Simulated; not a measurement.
## Electronic structure of C$_{3}$H$_{6}$InN (SMILES C=CC=[N][InH2]) in real space

Input

```
crystal:
  periodic: [false, false, false]
  atoms:
    - {symbol: C, position_ang: [-0.262192, -0.992006, 2.114891]}
    - {symbol: C, position_ang: [0.053873, -0.359593, 0.989081]}
    - {symbol: C, position_ang: [-0.799597, -0.391539, -0.204141]}
    - {symbol: N, position_ang: [-0.587027, 0.169323, -1.305821]}
    - {symbol: In, position_ang: [0.777999, 1.345393, -2.238106]}
    - {symbol: H, position_ang: [0.375279, -0.961768, 2.990081]}
    - {symbol: H, position_ang: [-1.181014, -1.565260, 2.191334]}
    - {symbol: H, position_ang: [0.974272, 0.216365, 0.907992]}
    - {symbol: H, position_ang: [-1.719999, -0.988398, -0.068291]}
    - {symbol: H, position_ang: [0.438663, 3.023916, -2.190455]}
    - {symbol: H, position_ang: [1.929754, 0.503566, -3.186554]}
basis:
  gaussian: {orbitals: def2-TZVPP}
hamiltonian: {xc: pbe0, dispersion: d4}
output: {orbitals: {seedname: orbitals}}
```

Command:

```sh
dft run in.yaml --threads 4 --pin off --events-out ev --progress --plain --max-ram 10444MiB
```

Geometry: PBE0-D4/def2-TZVP; core potentials replace the inner electrons of In.

Level of theory: RKS PBE0-D4/def2-TZVPP.

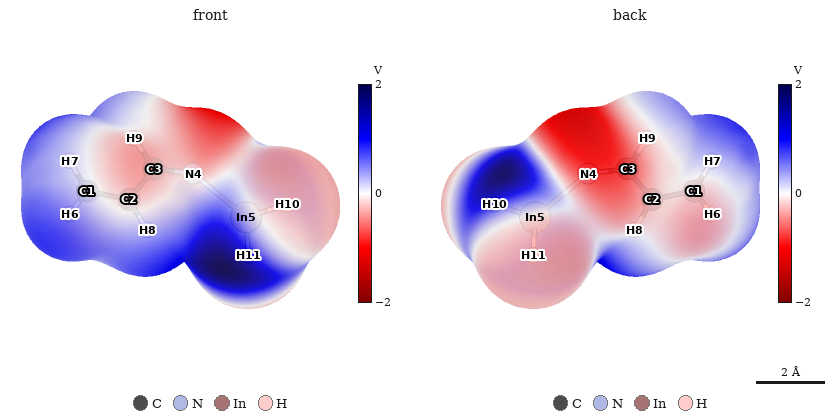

Figure 1. The molecular electrostatic potential painted on the density surface at 0.001 e/bohr³, seen from the front and from behind; the colour scale runs from red (negative) to blue (positive).

### Describe the electrostatic potential map.

The most negative region (about −1.2 V) lies over N4, the most positive (about +1.9 V) over In5. N4 is a likely acceptor of a hydrogen bond.

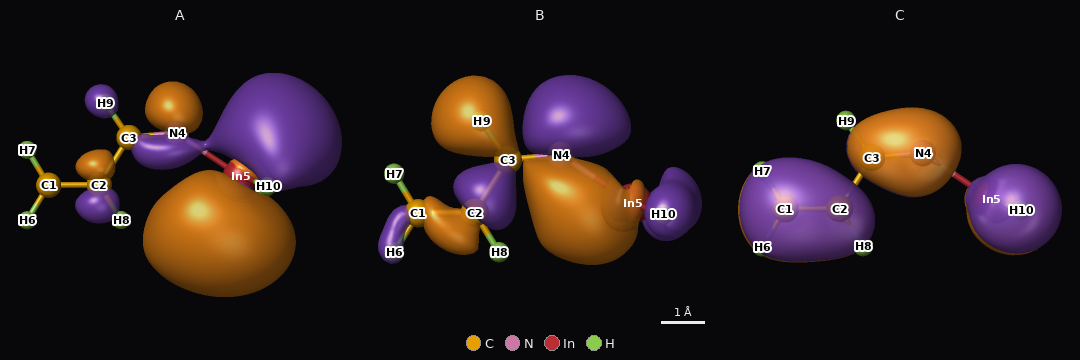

Figure 2. Three frontier orbitals at ±0.06 Å⁻³ᐟ² (orange and purple are the two phases), in no order.

### Which picture is the HOMO−1, the HOMO and the LUMO?

C is the HOMO−1 (−7.56 eV). It lies mainly on C1 (about 25 %), N4 (about 20 %), C2 (about 20 %), C3 (about 10 %) and In5 (about 10 %). B is the HOMO (−6.33 eV). By Hirshfeld shares it lies mainly on N4 (about 55 %), In5 (about 15 %), C3 (about 10 %), H9 (about 5 %) and C2 (about 5 %). A is the LUMO (−1.44 eV). By Hirshfeld shares it lies mainly on In5 (about 75 %) and N4 (about 5 %).

### What is the HOMO–LUMO gap?

4.89 eV between the orbital energies.

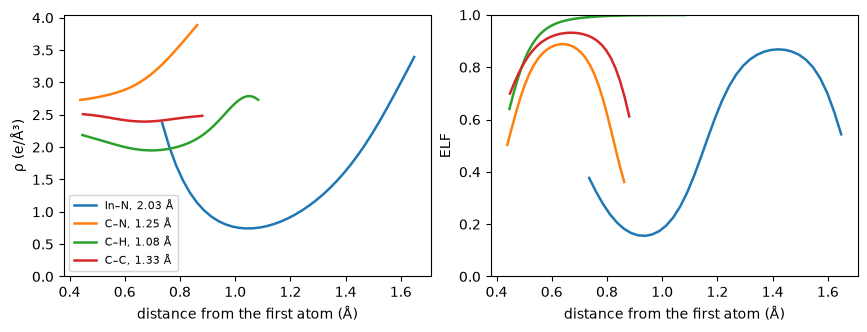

Figure 3. Electron density and ELF along straight lines between neighbouring atoms. The curves leave out the atomic cores.

### Compare the contacts.

In–N (2.03 Å): ρ at the midpoint is about 0.75 e/Å³; the ELF peaks at about 0.85 in the valence shell of N, 0.6 Å from its nucleus, and drops to about 0.15 between the two atoms.
C–N (1.25 Å): ρ is about 2.9 e/Å³ halfway; the ELF peaks at about 0.90 between the atoms: a short, multiple covalent bond.
C–H (1.08 Å): the density is about 2.1 e/Å³ at the midpoint; the ELF climbs to about 1 towards the hydrogen, as it does in any bond to H: an ordinary covalent bond to hydrogen.
C–C (1.33 Å): ρ at the midpoint is about 2.4 e/Å³; the ELF peaks at about 0.95 between the atoms: a multiple bond.

Run time: the PBE0-D4/def2-TZVPP single point behind this (11 atoms in its input) took 3.5 s on 4 threads of Arm Neoverse V1. The host was shared, so the time is rough. The program was a development build.
